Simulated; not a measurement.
# CsI (rocksalt type): the cost of one run

Method: DFT, LDA, PAW with the program's default frozen-core files, scalar-relativistic.

## (1) The starting structure

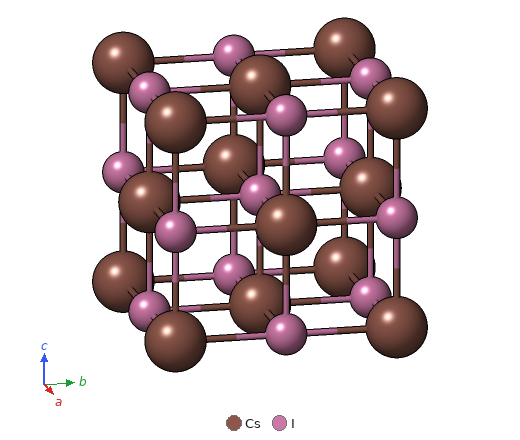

The starting structure, seen slightly off an axis (caesium brown, iodine pink). Atoms on the faces are drawn again on the opposite ones. The cell drawn here is the conventional one.

Structure file:

```cif
data_structure
_symmetry_space_group_name_H-M 'P 1'
_symmetry_Int_Tables_number 1
_cell_length_a 4.3943
_cell_length_b 4.3943
_cell_length_c 4.3943
_cell_angle_alpha 60.000
_cell_angle_beta 60.000
_cell_angle_gamma 60.000
_cell_volume 60.00
loop_
_atom_site_label
_atom_site_type_symbol
_atom_site_fract_x
_atom_site_fract_y
_atom_site_fract_z
_atom_site_occupancy
Cs1 Cs 0.00000 0.00000 0.00000 1
I1 I 0.50000 0.50000 0.50000 1
```

Atoms are numbered in the order of the input: Cs1, I2.

## (2) Cell relaxed at zero pressure, PAW

The input, input.yaml:

```yaml
crystal:
  lattice:
    - [0.0, 3.107232506, 3.107232506]
    - [3.107232506, 0.0, 3.107232506]
    - [3.107232506, 3.107232506, 0.0]
  atoms:
    - { symbol: Cs, position: [0.0, 0.0, 0.0] }
    - { symbol: I, position: [0.5, 0.5, 0.5] }
kpoints:
  mp_grid: { grid: [11, 11, 11] }
scf:
  occupations: { method: fermi_dirac, width: 0.05 }
hamiltonian:
  xc: lda
  pseudopotentials: { kind: paw }
output:
  forces: true
  stress: true
relax:
  f_tol: 0.005
  max_steps: 40
  cell: {}
```

Started as:

```
$ dft run input.yaml --threads 2 --pin off --max-ram 5120MiB --backend cpu --events-out ev --progress --plain --runs-dir out
```

Q: Estimate wall time and peak memory on 2 threads of Arm Neoverse V1, shared host.

About 22 s, with a peak of 0.41 GiB.
